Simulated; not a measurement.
**Wannier-function calculation, with input and output: MgSe**

- system: MgSe (Pm-3m, 2 atoms in the cell)
- method: DFT, PBE, plane waves, PAW

The structure was built on a prototype by a generator. The geometry comes from this level: r2SCAN.

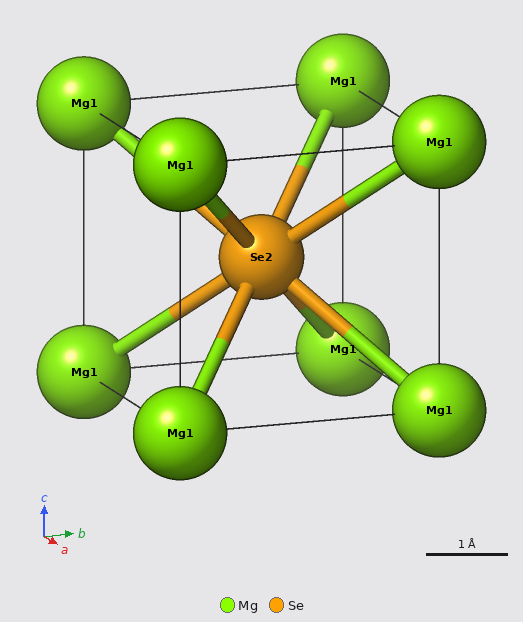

*The structure (ball-and-stick view of the cell of the calculation, seen slightly off an axis; atoms are numbered from 1 in the order of the input). An atom can appear more than once, as a periodic image.*

### Input file
```yaml
crystal:
  lattice:
    - [3.4298717665, 0.0, 0.0]
    - [0.0, 3.4298717665, 0.0]
    - [0.0, 0.0, 3.4298717665]
  atoms:
    - { symbol: Mg, position: [0.0, 0.0, 0.0] }
    - { symbol: Se, position: [0.5, 0.5, 0.5] }
kpoints:
  mp_grid: { grid: [6, 6, 6] }
  band_path:
    path:
      - [[0.0, 0.0, 0.0], [-9.534213791235e-53, 0.5, 5.255014931244e-69], [0.5, 0.5, 9.358610056381e-35], [0.0, 0.0, 0.0], [0.5, 0.5, 0.5], [-9.534213791235e-53, 0.5, 5.255014931244e-69]]
      - [[0.5, 0.5, 0.5], [0.5, 0.5, 9.358610056381e-35]]
    npoints: 10
hamiltonian:
  xc: pbe
scf:
  occupations: { method: fermi_dirac, width: 0.02 }
  n_extra_bands: 6
output:
  forces: false
  stress: false
  eigenvalues: true
  wannier:
    kmesh: [6, 6, 6]
    projections: [{ species: Se, l: p, shell: 4 }]
    minimise: true
    write_hr: true
    conv_tol: 1.0e-08
    max_iter: 1000
    disentanglement: { window: [1.32, 13.32], frozen_window: [-2.68, 17.32] }
```

Run on 4 threads of Arm Neoverse V1, 24 GiB of memory available, shared host.

Run as:
```bash
dft run input.yaml --threads 4 --pin off --max-ram 3686MiB --backend cpu --events-out ev --progress --plain --runs-dir out
```

### The program's output
```
Error: invalid value for `output.wannier.disentanglement.frozen_window`: [-2.68, 17.32] eV must nest inside the outer window [1.32, 13.32] eV
```

### Outcome

```csv
quantity,value
outcome,refused by the program
space group (tolerance 0.01 Å),Pm-3m (221)
```

### Diagnosis

Some settings of this run were drawn to be unusual or wrong. The program refused the input: “invalid value for `output.wannier.disentanglement.frozen_window`: [-2.68, 17.32] eV must nest inside the outer window [1.32, 13.32] eV”

The run behind this (2 atoms in its input) lasted 0.06 s of wall time on 4 threads of Arm Neoverse V1. The machine was shared, so the time is rough. The program was a development build.
